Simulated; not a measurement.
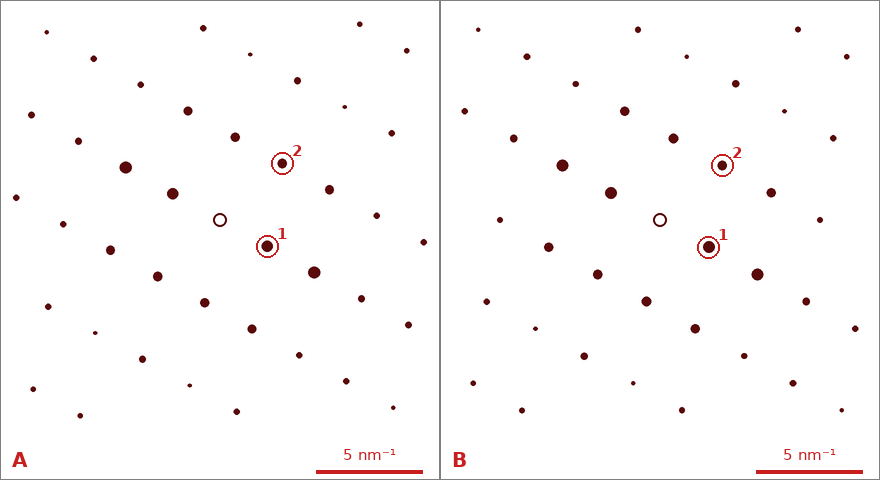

Kinematic electron diffraction patterns (120 kV, B = 0.5 Å², same scale) along [111] of the run's own cell, for the start and the end of one relaxation of B2Cl with the program, DFT PBE, scalar-relativistic, plane waves, PAW. k mesh 8×8×14. The start is a generated model structure, and the relaxation ends in the nearest stationary point of its symmetry, not necessarily the ground state. Spot 1 is -1 1 0 and spot 2 is -1 0 1 in both.

Start structure:

```
CELL_PARAMETERS angstrom
5.53790 0.00000 0.00000
0.00000 5.53790 0.00000
0.00000 0.00000 2.81791
ATOMIC_POSITIONS crystal
B 0.26570 0.26570 0.00000
B 0.23430 0.76570 0.50000
B 0.73430 0.73430 0.00000
B 0.76570 0.23430 0.50000
Cl 0.00000 0.00000 0.00000
Cl 0.50000 0.50000 0.50000
```

### Which pattern belongs to the start structure, and which to the relaxed one?

A is the start: its cell gives d(1) = 3.916 Å, d(2) = 2.511 Å and an angle of 71.3°. B is the relaxed structure, with d(1) = 3.781 Å (-3.5 %), d(2) = 2.554 Å (+1.7 %) and 70.3°.

### What did the relaxation do to the structure and the energy?

The volume changed by -3.8 % to 13.85 Å³ an atom; with the mean shift removed, the atoms moved by up to 0.08 Å relative to the cell; the space group stayed P4_2/mnm (No. 136); the free energy fell by 7.3 meV an atom. Relaxed cell: a = 5.346 Å, b = 5.346 Å, c = 2.907 Å, α = 90.00°, β = 90.00°, γ = 90.00°.

Run time: the PBE cell relaxation behind this (6 atoms in its input) took 97 s of wall time on one thread of Intel Xeon at 2.7 GHz, with a peak memory of 0.48 GiB. The command was `dft run input.yaml --threads 1 --pin off --max-ram 2560MiB --backend cpu --events-out ev --progress --plain --runs-dir out`. The host was shared, so the time is rough. The program was a development build.
